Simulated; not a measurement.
# Electron bands of 2H-WSeTe monolayer

2H-WSeTe monolayer, a = 3.396 Å in the plane. These bands were taken from a PBE calculation by the program (a plane-wave cutoff of 420 eV and 18 × 18 × 1 k-points). Zero is the top of the valence band.

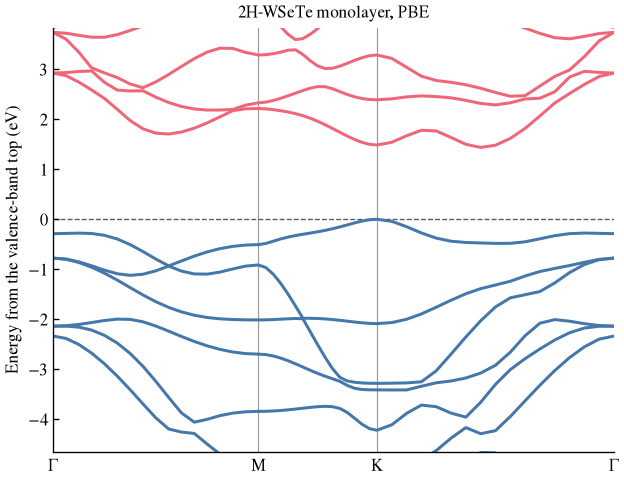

## Read from the plot

1. Where on the path is the highest filled state?
2. Where is the bottom of the conduction band?
3. Is the gap on this path direct, and how large is it?

## Answers

1. At K.
2. Between K and Γ (about 44 % of the way from K).
3. Indirect, 1.44 eV; the smallest vertical gap is 1.49 eV.

PBE as a rule gives too small a gap, so the measured one is probably larger. Spin–orbit coupling is left out.

Measured cost: 18 s on 2 threads of Arm Neoverse V2, shared host (SCF, bands and DOS, PBE-D3(BJ), TeWSe, 3 atoms, k-mesh 18×18×1, cutoff 420 eV).
